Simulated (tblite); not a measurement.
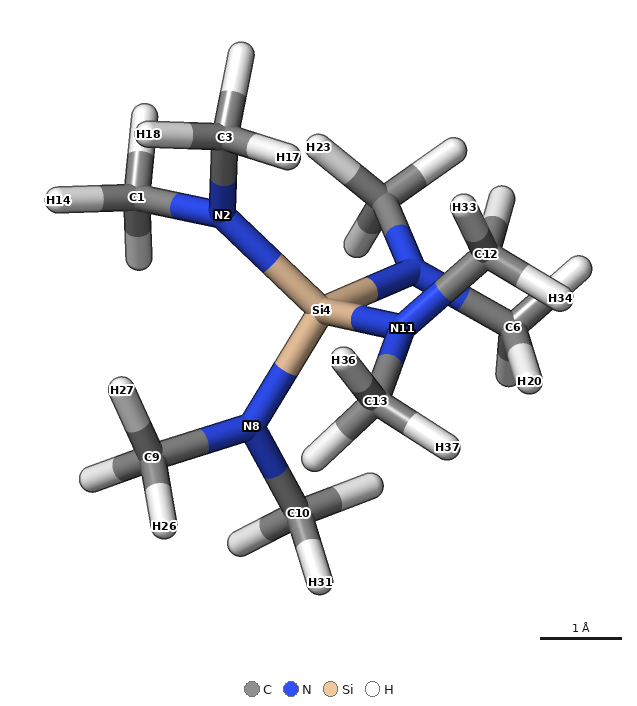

**Figure 1.** The input geometry (stick view, seen at a tilt; atoms are numbered from 1 in the order of the input). Bond lengths as drawn: C–H 1.07 to 1.11 Å, C–N 1.42 to 1.45 Å and N–Si 1.73 to 1.75 Å.

Run report: C8H24N4Si, geometry relaxation (part 1 of 2)

The run: geometry relaxation of C8H24N4Si (tetrakis(dimethylamino)silane), SMILES CN(C)[Si](N(C)C)(N(C)C)N(C)C. Method and program: GFN2-xTB geometry optimisation, gas phase (tblite 0.8.0).

What the program printed
```
step      E/eV     max force
  0   -1166.25548    0.809
  1   -1166.28848    0.156
  2   -1166.29040    0.066
  3   -1166.29169    0.053
  4   -1166.29214    0.045
  5   -1166.29249    0.030
  6   -1166.29261    0.020
  7   -1166.29270    0.021
  8   -1166.29280    0.025
  9   -1166.29290    0.027
 10   -1166.29300    0.025
 11   -1166.29311    0.026
 12   -1166.29325    0.031
 13   -1166.29344    0.036
 14   -1166.29367    0.035
 15   -1166.29392    0.029
 16   -1166.29418    0.031
 17   -1166.29442    0.029
 18   -1166.29463    0.033
 19   -1166.29482    0.026
 20   -1166.29500    0.026
 21   -1166.29519    0.028
 22   -1166.29540    0.034
 23   -1166.29567    0.037
 24   -1166.29599    0.039
 25   -1166.29630    0.040
 26   -1166.29653    0.030
 27   -1166.29667    0.024
 28   -1166.29676    0.020
 29   -1166.29684    0.017
 30   -1166.29693    0.022
 31   -1166.29705    0.025
 32   -1166.29720    0.030
 33   -1166.29738    0.030
 34   -1166.29758    0.024
 35   -1166.29775    0.024
 36   -1166.29789    0.021
 37   -1166.29799    0.023
 38   -1166.29807    0.021
 39   -1166.29812    0.015
 40   -1166.29817    0.017
 41   -1166.29824    0.025
 42   -1166.29835    0.030
 43   -1166.29849    0.030
 44   -1166.29865    0.027
 45   -1166.29885    0.028
 46   -1166.29907    0.034
 47   -1166.29929    0.036
 48   -1166.29949    0.033
 49   -1166.29969    0.028
 50   -1166.29988    0.023
 51   -1166.29998    0.018
 52   -1166.30004    0.010
 53   -1166.30007    0.010
 54   -1166.30010    0.010
 55   -1166.30014    0.014
 56   -1166.30019    0.017
 57   -1166.30026    0.016
 58   -1166.30033    0.015
 59   -1166.30039    0.014
 60   -1166.30045    0.013
 61   -1166.30051    0.012
 62   -1166.30055    0.011
 63   -1166.30059    0.013
 64   -1166.30065    0.016
 65   -1166.30072    0.015
 66   -1166.30079    0.015
 67   -1166.30084    0.010
```

Trajectory as extended XYZ (Å, eV, eV/Å), 13 of the 68 frames kept, from step=0 to step=67
```
37
Properties=species:S:1:pos:R:3:forces:R:3 step=0 energy=-1166.25548
C     0.8448    2.5792    0.6571   -0.7040   0.3990   0.0050
N    -0.0891    1.7256   -0.0481    0.6580  -0.1830   0.3970
C    -1.1794    2.4367   -0.6093   -0.6210   0.3590  -0.0460
Si   -0.0054    0.0030    0.0076   -0.0190  -0.3010   0.3790
N    -0.5229   -0.6201    1.5566    0.1320   0.2780  -0.6820
C    -0.7478   -2.0198    1.7987    0.1400   0.1220   0.4330
C    -0.4013    0.1483    2.7599   -0.0990  -0.0920   0.4190
N     1.6588   -0.3445   -0.3455   -0.2570  -0.0560   0.0940
C     2.4135    0.3628   -1.3463   -0.2140   0.3240   0.0570
C     2.3039   -1.5656    0.0604    0.2580   0.0620  -0.0950
N    -1.0887   -0.7666   -1.1001   -0.0250   0.0830   0.3090
C    -2.5049   -0.8973   -0.8614    0.0490   0.1820   0.0180
C    -0.7343   -1.0400   -2.4540    0.2650  -0.0140  -0.5850
H     1.2682    3.3221   -0.0305   -0.0180  -0.0110   0.0500
H     1.6366    1.9962    1.0814    0.3070  -0.2940   0.1110
H     0.3356    3.1329    1.4797    0.1970  -0.1870  -0.3670
H    -1.8152    1.7576   -1.1666   -0.0100  -0.0160   0.0100
H    -0.8253    3.2123   -1.2951    0.0360   0.1120  -0.0450
H    -1.7995    2.9316    0.1645    0.1400  -0.0940  -0.1520
H    -0.7891   -2.5516    0.8647   -0.0670  -0.1170  -0.2630
H    -1.6896   -2.1556    2.3448    0.0020  -0.0480  -0.0410
H     0.0560   -2.4510    2.4160   -0.0630  -0.0100  -0.0180
H    -0.4463    1.2110    2.5450   -0.0420  -0.0760  -0.0700
H    -1.2297   -0.1119    3.4421    0.1930   0.1180  -0.1200
H     0.5441   -0.0515    3.2887   -0.0690  -0.0250  -0.0100
H     2.5895   -0.2558   -2.2277    0.0940  -0.1040  -0.1390
H     1.8626    1.2550   -1.6530    0.1180  -0.1790   0.0660
H     3.3793    0.6694   -0.9352    0.0920   0.0000  -0.0370
H     3.3162   -1.3432    0.4286   -0.0880  -0.0280   0.0090
H     1.7412   -2.0418    0.8520   -0.0420  -0.0090   0.0000
H     2.4140   -2.2698   -0.7791   -0.0840   0.0360   0.0750
H    -2.7198   -0.6526    0.1750    0.0090  -0.0170  -0.0500
H    -3.0826   -0.2229   -1.5118    0.0130  -0.0850   0.0430
H    -2.8246   -1.9215   -1.0627   -0.0640  -0.0900  -0.0320
H     0.3498   -0.9801   -2.5822   -0.2570  -0.0280   0.0870
H    -1.1924   -0.3242   -3.1609    0.0290  -0.0890   0.1250
H    -1.0621   -2.0470   -2.7506    0.0110   0.0740   0.0650
37
Properties=species:S:1:pos:R:3:forces:R:3 step=6 energy=-1166.29261
C     0.8375    2.5826    0.6575   -0.0030   0.0040   0.0000
N    -0.0831    1.7221   -0.0392   -0.0020   0.0050  -0.0100
C    -1.1881    2.4419   -0.6114   -0.0070   0.0050   0.0080
Si   -0.0044   -0.0032    0.0168    0.0040  -0.0010  -0.0060
N    -0.5205   -0.6151    1.5506    0.0070  -0.0060   0.0010
C    -0.7428   -2.0157    1.8030   -0.0020  -0.0070  -0.0020
C    -0.4011    0.1457    2.7667   -0.0030  -0.0040   0.0030
N     1.6534   -0.3478   -0.3452    0.0070   0.0070   0.0010
C     2.4084    0.3660   -1.3437    0.0050   0.0030  -0.0040
C     2.3099   -1.5628    0.0594   -0.0040  -0.0030   0.0050
N    -1.0858   -0.7636   -1.0982   -0.0080   0.0010   0.0010
C    -2.5009   -0.8948   -0.8617   -0.0110   0.0000  -0.0010
C    -0.7304   -1.0392   -2.4646    0.0010   0.0040   0.0030
H     1.2655    3.3244   -0.0275    0.0000  -0.0050  -0.0140
H     1.6420    1.9891    1.0801   -0.0070  -0.0010  -0.0170
H     0.3384    3.1319    1.4669    0.0030   0.0020  -0.0040
H    -1.8184    1.7564   -1.1661    0.0010   0.0110  -0.0010
H    -0.8252    3.2194   -1.2947    0.0000  -0.0030   0.0090
H    -1.7961    2.9302    0.1613   -0.0030   0.0050   0.0000
H    -0.7941   -2.5515    0.8608    0.0020   0.0040  -0.0090
H    -1.6873   -2.1566    2.3410   -0.0100  -0.0010   0.0060
H     0.0558   -2.4505    2.4183    0.0080  -0.0020   0.0000
H    -0.4498    1.2047    2.5401    0.0120  -0.0030  -0.0090
H    -1.2252   -0.1059    3.4411   -0.0100   0.0070   0.0140
H     0.5415   -0.0577    3.2912   -0.0020  -0.0150   0.0130
H     2.5954   -0.2567   -2.2283    0.0050  -0.0050  -0.0070
H     1.8631    1.2521   -1.6497   -0.0090  -0.0010   0.0050
H     3.3811    0.6683   -0.9393    0.0050   0.0020   0.0060
H     3.3168   -1.3424    0.4317   -0.0010   0.0020  -0.0020
H     1.7417   -2.0405    0.8483   -0.0030  -0.0010   0.0140
H     2.4072   -2.2685   -0.7763    0.0010  -0.0030  -0.0020
H    -2.7192   -0.6528    0.1729    0.0090   0.0010   0.0010
H    -3.0832   -0.2276   -1.5108    0.0020  -0.0010  -0.0070
H    -2.8276   -1.9214   -1.0642    0.0090  -0.0060  -0.0030
H     0.3460   -0.9817   -2.5784    0.0020   0.0000  -0.0030
H    -1.1939   -0.3246   -3.1580    0.0030  -0.0020   0.0040
H    -1.0624   -2.0450   -2.7474   -0.0030   0.0080   0.0060
37
Properties=species:S:1:pos:R:3:forces:R:3 step=11 energy=-1166.29311
C     0.8370    2.5831    0.6545   -0.0030  -0.0040  -0.0150
N    -0.0845    1.7224   -0.0406   -0.0080  -0.0030   0.0060
C    -1.1899    2.4435   -0.6100   -0.0030   0.0020  -0.0050
Si   -0.0038   -0.0033    0.0173   -0.0080   0.0080   0.0050
N    -0.5185   -0.6167    1.5520   -0.0070  -0.0010  -0.0070
C    -0.7427   -2.0172    1.8027    0.0000  -0.0020   0.0030
C    -0.4012    0.1435    2.7686    0.0030  -0.0010  -0.0010
N     1.6546   -0.3472   -0.3446   -0.0090  -0.0030   0.0000
C     2.4097    0.3659   -1.3441   -0.0040  -0.0010   0.0080
C     2.3093   -1.5631    0.0609    0.0020   0.0030   0.0000
N    -1.0863   -0.7618   -1.0980    0.0060   0.0050   0.0060
C    -2.5015   -0.8951   -0.8624    0.0130   0.0000   0.0000
C    -0.7300   -1.0379   -2.4637    0.0000  -0.0010   0.0020
H     1.2647    3.3233   -0.0323    0.0000   0.0020  -0.0120
H     1.6408    1.9877    1.0738    0.0110   0.0010   0.0040
H     0.3395    3.1333    1.4640    0.0060   0.0000  -0.0010
H    -1.8201    1.7599   -1.1668   -0.0080   0.0050   0.0000
H    -0.8252    3.2212   -1.2917   -0.0030   0.0070   0.0010
H    -1.7977    2.9322    0.1626    0.0010  -0.0050   0.0040
H    -0.7944   -2.5501    0.8586    0.0020  -0.0050   0.0080
H    -1.6879   -2.1572    2.3412    0.0130  -0.0040  -0.0060
H     0.0570   -2.4516    2.4176   -0.0120  -0.0100  -0.0100
H    -0.4447    1.2014    2.5369    0.0200   0.0080   0.0140
H    -1.2274   -0.1018    3.4438   -0.0080   0.0000  -0.0180
H     0.5388   -0.0646    3.2966    0.0000  -0.0030   0.0070
H     2.5982   -0.2568   -2.2292   -0.0070   0.0080   0.0130
H     1.8607    1.2509   -1.6479    0.0130  -0.0060  -0.0070
H     3.3823    0.6691   -0.9390   -0.0090   0.0030  -0.0020
H     3.3164   -1.3421    0.4319    0.0040  -0.0050   0.0010
H     1.7416   -2.0396    0.8514    0.0020   0.0050   0.0000
H     2.4057   -2.2689   -0.7750   -0.0010  -0.0030   0.0080
H    -2.7171   -0.6525    0.1728   -0.0120  -0.0020  -0.0090
H    -3.0835   -0.2290   -1.5132    0.0010  -0.0070   0.0070
H    -2.8250   -1.9229   -1.0650    0.0030   0.0060   0.0050
H     0.3464   -0.9818   -2.5786    0.0030   0.0020   0.0020
H    -1.1933   -0.3240   -3.1572    0.0000   0.0090  -0.0070
H    -1.0637   -2.0430   -2.7449   -0.0020  -0.0100  -0.0050
37
Properties=species:S:1:pos:R:3:forces:R:3 step=17 energy=-1166.29442
C     0.8378    2.5836    0.6396    0.0130   0.0060   0.0110
N    -0.0933    1.7236   -0.0420    0.0180  -0.0030  -0.0010
C    -1.1975    2.4498   -0.6076    0.0080  -0.0080   0.0090
Si   -0.0053   -0.0006    0.0204    0.0070  -0.0180   0.0000
N    -0.5156   -0.6199    1.5546    0.0210   0.0030   0.0110
C    -0.7420   -2.0216    1.8003    0.0010   0.0090  -0.0060
C    -0.3985    0.1381    2.7734    0.0030  -0.0010  -0.0040
N     1.6533   -0.3469   -0.3414    0.0070   0.0040   0.0060
C     2.4095    0.3661   -1.3399   -0.0020   0.0040  -0.0070
C     2.3082   -1.5622    0.0668   -0.0010   0.0020   0.0010
N    -1.0847   -0.7555   -1.0979   -0.0050  -0.0110  -0.0090
C    -2.4981   -0.8962   -0.8633   -0.0160  -0.0060   0.0020
C    -0.7287   -1.0346   -2.4628    0.0020   0.0000  -0.0070
H     1.2611    3.3194   -0.0552   -0.0010  -0.0020   0.0070
H     1.6435    1.9874    1.0555    0.0060   0.0090  -0.0100
H     0.3495    3.1373    1.4523    0.0070   0.0170  -0.0020
H    -1.8315    1.7737   -1.1692    0.0020  -0.0110   0.0020
H    -0.8291    3.2314   -1.2826   -0.0110   0.0030  -0.0050
H    -1.8022    2.9344    0.1696   -0.0110   0.0050   0.0060
H    -0.7948   -2.5513    0.8548   -0.0110   0.0030  -0.0050
H    -1.6856   -2.1627    2.3400   -0.0090   0.0010  -0.0040
H     0.0561   -2.4640    2.4109    0.0090   0.0120   0.0060
H    -0.4128    1.1971    2.5407    0.0030  -0.0140   0.0160
H    -1.2407   -0.0890    3.4360    0.0080   0.0100  -0.0180
H     0.5293   -0.0888    3.3165   -0.0200  -0.0160  -0.0140
H     2.6012   -0.2559   -2.2238    0.0000  -0.0220  -0.0010
H     1.8604    1.2481   -1.6494   -0.0110   0.0180   0.0000
H     3.3805    0.6743   -0.9359   -0.0010  -0.0030   0.0160
H     3.3180   -1.3435    0.4329   -0.0090   0.0080  -0.0010
H     1.7425   -2.0336    0.8618    0.0050   0.0040  -0.0020
H     2.4002   -2.2730   -0.7657   -0.0070   0.0050   0.0060
H    -2.7201   -0.6524    0.1695    0.0010   0.0040   0.0180
H    -3.0836   -0.2367   -1.5166   -0.0070   0.0100  -0.0110
H    -2.8145   -1.9260   -1.0635   -0.0110  -0.0190   0.0020
H     0.3479   -0.9815   -2.5778   -0.0020  -0.0040   0.0030
H    -1.1895   -0.3190   -3.1571    0.0030  -0.0100   0.0000
H    -1.0668   -2.0398   -2.7411    0.0110   0.0130  -0.0120
37
Properties=species:S:1:pos:R:3:forces:R:3 step=22 energy=-1166.29540
C     0.8413    2.5856    0.6298    0.0020   0.0070  -0.0050
N    -0.0956    1.7240   -0.0430   -0.0050   0.0160   0.0040
C    -1.2021    2.4525   -0.6032   -0.0060   0.0000   0.0020
Si   -0.0062   -0.0011    0.0210   -0.0130   0.0250  -0.0190
N    -0.5076   -0.6230    1.5558   -0.0170   0.0060  -0.0160
C    -0.7410   -2.0237    1.7978   -0.0030  -0.0020  -0.0020
C    -0.3955    0.1328    2.7752   -0.0010  -0.0020   0.0050
N     1.6531   -0.3443   -0.3375   -0.0100   0.0020  -0.0020
C     2.4083    0.3672   -1.3380    0.0020  -0.0050   0.0090
C     2.3071   -1.5596    0.0718   -0.0030   0.0030   0.0040
N    -1.0860   -0.7546   -1.0984   -0.0030  -0.0090  -0.0010
C    -2.4998   -0.8991   -0.8636    0.0050  -0.0010  -0.0030
C    -0.7274   -1.0323   -2.4632   -0.0020  -0.0060  -0.0020
H     1.2593    3.3174   -0.0719    0.0100   0.0100  -0.0030
H     1.6502    1.9902    1.0397    0.0030   0.0070   0.0070
H     0.3605    3.1461    1.4426    0.0060  -0.0090  -0.0010
H    -1.8380    1.7805   -1.1684    0.0140  -0.0170   0.0170
H    -0.8367    3.2386   -1.2758   -0.0010  -0.0160   0.0070
H    -1.8073    2.9354    0.1760    0.0120  -0.0170   0.0000
H    -0.7984   -2.5505    0.8510    0.0070   0.0010  -0.0070
H    -1.6851   -2.1654    2.3369   -0.0040   0.0180   0.0060
H     0.0568   -2.4694    2.4067   -0.0010   0.0010   0.0020
H    -0.3855    1.1924    2.5484    0.0100   0.0040  -0.0180
H    -1.2516   -0.0768    3.4243   -0.0150  -0.0100   0.0090
H     0.5184   -0.1151    3.3299    0.0120  -0.0150   0.0160
H     2.6030   -0.2607   -2.2177    0.0020   0.0110   0.0040
H     1.8586    1.2489   -1.6506    0.0050  -0.0200   0.0000
H     3.3771    0.6774   -0.9293    0.0040   0.0020  -0.0100
H     3.3178   -1.3415    0.4337    0.0070   0.0090  -0.0030
H     1.7441   -2.0274    0.8704   -0.0060   0.0050   0.0110
H     2.3933   -2.2748   -0.7570    0.0010   0.0060  -0.0100
H    -2.7222   -0.6519    0.1694    0.0030  -0.0050  -0.0160
H    -3.0855   -0.2420   -1.5205   -0.0020  -0.0170   0.0120
H    -2.8113   -1.9320   -1.0605   -0.0160   0.0160   0.0060
H     0.3496   -0.9822   -2.5759   -0.0010   0.0070   0.0050
H    -1.1859   -0.3167   -3.1586    0.0040   0.0050   0.0020
H    -1.0655   -2.0359   -2.7444    0.0010  -0.0100  -0.0080
37
Properties=species:S:1:pos:R:3:forces:R:3 step=28 energy=-1166.29676
C     0.8490    2.5921    0.6165   -0.0030  -0.0040  -0.0020
N    -0.0961    1.7286   -0.0426    0.0070  -0.0110  -0.0040
C    -1.2079    2.4536   -0.5958    0.0020  -0.0070   0.0020
Si   -0.0106    0.0032    0.0179    0.0090  -0.0100   0.0130
N    -0.5038   -0.6234    1.5536   -0.0110  -0.0050  -0.0020
C    -0.7417   -2.0238    1.7925   -0.0080   0.0020   0.0000
C    -0.3925    0.1245    2.7779   -0.0040  -0.0020  -0.0060
N     1.6500   -0.3402   -0.3328    0.0040   0.0040  -0.0070
C     2.4080    0.3668   -1.3335    0.0020   0.0030  -0.0080
C     2.3038   -1.5544    0.0794    0.0000   0.0060  -0.0020
N    -1.0881   -0.7588   -1.1002    0.0020   0.0060   0.0120
C    -2.5020   -0.9041   -0.8648    0.0010   0.0010   0.0010
C    -0.7261   -1.0320   -2.4655    0.0020   0.0040   0.0080
H     1.2621    3.3201   -0.0923    0.0000   0.0030   0.0020
H     1.6607    1.9980    1.0225    0.0070  -0.0020   0.0010
H     0.3768    3.1557    1.4316   -0.0030   0.0030   0.0030
H    -1.8406    1.7776   -1.1595   -0.0040  -0.0060   0.0100
H    -0.8479    3.2419   -1.2677   -0.0090  -0.0030  -0.0030
H    -1.8118    2.9304    0.1873    0.0000  -0.0050   0.0030
H    -0.8008   -2.5487    0.8445    0.0000   0.0000   0.0090
H    -1.6856   -2.1600    2.3340    0.0020  -0.0020  -0.0090
H     0.0555   -2.4725    2.4013   -0.0160   0.0060  -0.0100
H    -0.3467    1.1837    2.5532    0.0090  -0.0010   0.0040
H    -1.2670   -0.0644    3.4103    0.0050   0.0080   0.0030
H     0.5036   -0.1544    3.3487   -0.0090   0.0010  -0.0060
H     2.6066   -0.2648   -2.2093    0.0060   0.0020  -0.0030
H     1.8570    1.2445   -1.6532    0.0040   0.0020  -0.0050
H     3.3751    0.6815   -0.9241   -0.0020   0.0000  -0.0070
H     3.3175   -1.3342    0.4327   -0.0030   0.0000   0.0030
H     1.7449   -2.0163    0.8846    0.0040   0.0030  -0.0020
H     2.3844   -2.2722   -0.7480   -0.0010  -0.0020   0.0090
H    -2.7234   -0.6522    0.1668    0.0000   0.0010   0.0000
H    -3.0907   -0.2521   -1.5232    0.0040   0.0050  -0.0020
H    -2.8164   -1.9371   -1.0548    0.0080  -0.0020  -0.0030
H     0.3514   -0.9804   -2.5716    0.0050  -0.0010  -0.0070
H    -1.1800   -0.3126   -3.1598   -0.0050   0.0030  -0.0010
H    -1.0623   -2.0345   -2.7535   -0.0020   0.0000   0.0060
37
Properties=species:S:1:pos:R:3:forces:R:3 step=34 energy=-1166.29758
C     0.8554    2.5949    0.6057    0.0080   0.0100   0.0040
N    -0.0923    1.7286   -0.0456   -0.0010   0.0100   0.0020
C    -1.2123    2.4486   -0.5877   -0.0080   0.0000   0.0030
Si   -0.0092    0.0039    0.0196    0.0000   0.0030  -0.0070
N    -0.5101   -0.6234    1.5519    0.0110   0.0060   0.0100
C    -0.7493   -2.0238    1.7873   -0.0010   0.0000  -0.0020
C    -0.3924    0.1187    2.7789    0.0070   0.0050   0.0060
N     1.6508   -0.3356   -0.3336    0.0040  -0.0120   0.0040
C     2.4097    0.3683   -1.3359    0.0040  -0.0020   0.0010
C     2.3029   -1.5479    0.0853    0.0090  -0.0130   0.0050
N    -1.0871   -0.7577   -1.0977    0.0080  -0.0020  -0.0190
C    -2.5010   -0.9063   -0.8651    0.0060   0.0030   0.0010
C    -0.7243   -1.0287   -2.4632   -0.0020  -0.0050  -0.0160
H     1.2628    3.3223   -0.1070    0.0010   0.0000  -0.0050
H     1.6717    2.0038    1.0082   -0.0090   0.0030  -0.0030
H     0.3881    3.1618    1.4217   -0.0050  -0.0120   0.0050
H    -1.8470    1.7698   -1.1449   -0.0050  -0.0140  -0.0050
H    -0.8638    3.2396   -1.2621    0.0000  -0.0020  -0.0080
H    -1.8131    2.9210    0.1999    0.0000   0.0050   0.0230
H    -0.8049   -2.5491    0.8399   -0.0190   0.0050  -0.0140
H    -1.6927   -2.1598    2.3278   -0.0180  -0.0110  -0.0010
H     0.0472   -2.4736    2.3943    0.0050  -0.0040   0.0220
H    -0.3091    1.1763    2.5581   -0.0140   0.0030  -0.0010
H    -1.2781   -0.0458    3.4027   -0.0060   0.0130  -0.0070
H     0.4874   -0.1871    3.3603    0.0130  -0.0110  -0.0060
H     2.6147   -0.2665   -2.2076   -0.0090  -0.0080  -0.0090
H     1.8582    1.2433   -1.6613   -0.0040   0.0030  -0.0090
H     3.3746    0.6868   -0.9255    0.0120   0.0090   0.0050
H     3.3177   -1.3281    0.4347    0.0090   0.0010  -0.0040
H     1.7466   -2.0034    0.8957   -0.0070   0.0100   0.0060
H     2.3773   -2.2735   -0.7355    0.0120  -0.0020  -0.0050
H    -2.7257   -0.6520    0.1649    0.0000   0.0000   0.0110
H    -3.0899   -0.2574   -1.5262    0.0040   0.0050  -0.0070
H    -2.8118   -1.9407   -1.0532    0.0050  -0.0010  -0.0030
H     0.3534   -0.9792   -2.5727   -0.0060   0.0060   0.0120
H    -1.1782   -0.3083   -3.1569   -0.0020   0.0010   0.0060
H    -1.0617   -2.0305   -2.7525   -0.0030  -0.0010   0.0040
```

The GFN2-xTB geometry optimisation behind this (37 atoms in its input) took 3.5 s on 2 threads of AMD EPYC 7571, with a peak memory of 0.18 GiB. The host was shared with other jobs.
